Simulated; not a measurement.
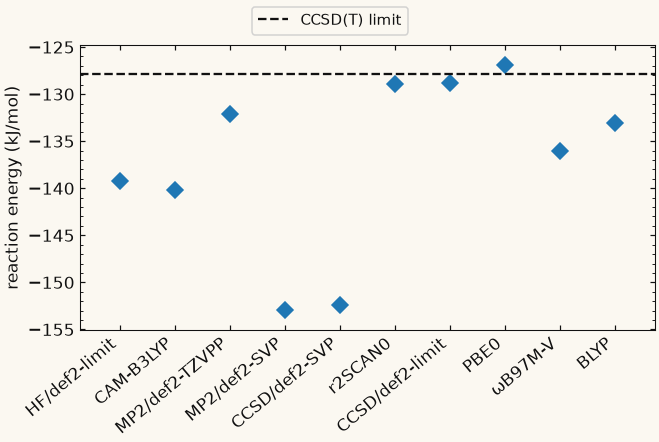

Electronic reaction energy of BAsNH₅ (B[AsH]N) + GeNH₅ ([NH2][GeH3]) → BGeNH₆ (B[NH][GeH3]) + AsNH₄ (N[AsH2]) (SMILES in brackets) at several levels (functionals in def2-TZVPP unless a basis is named), isolated molecules at PBE0-D4 triple-zeta geometries, minima by their frequencies, no zero-point or thermal terms. The line is frozen-core CCSD(T) at the basis limit (MP2 extrapolated from triple and quadruple zeta, plus CCSD(T) less MP2 in a smaller set). No dispersion term is added to CAM-B3LYP, r2SCAN0, PBE0 and BLYP. The distance of MP2/def2-TZVPP, MP2/def2-SVP and CCSD/def2-SVP to the limit includes basis error.

### What range do the values span, the line included?

From −153.0 kJ/mol (MP2/def2-SVP) to −126.9 kJ/mol (PBE0).

### Give the values.

| level | kJ/mol | less CCSD(T) limit |
| --- | --- | --- |
| HF/def2-limit | −139.3 | −11.4 |
| CAM-B3LYP | −140.2 | −12.4 |
| MP2/def2-TZVPP | −132.1 | −4.3 |
| MP2/def2-SVP | −153.0 | −25.1 |
| CCSD/def2-SVP | −152.4 | −24.6 |
| r2SCAN0 | −128.9 | −1.1 |
| CCSD/def2-limit | −128.8 | −0.9 |
| PBE0 | −126.9 | 1.0 |
| ωB97M-V | −136.0 | −8.2 |
| BLYP | −133.1 | −5.3 |
| CCSD(T) limit | −127.8 | 0.0 |

Caveats: no scalar relativity up to krypton; outer-core shells are correlated without core-valence functions, which makes the correlated values less sure.
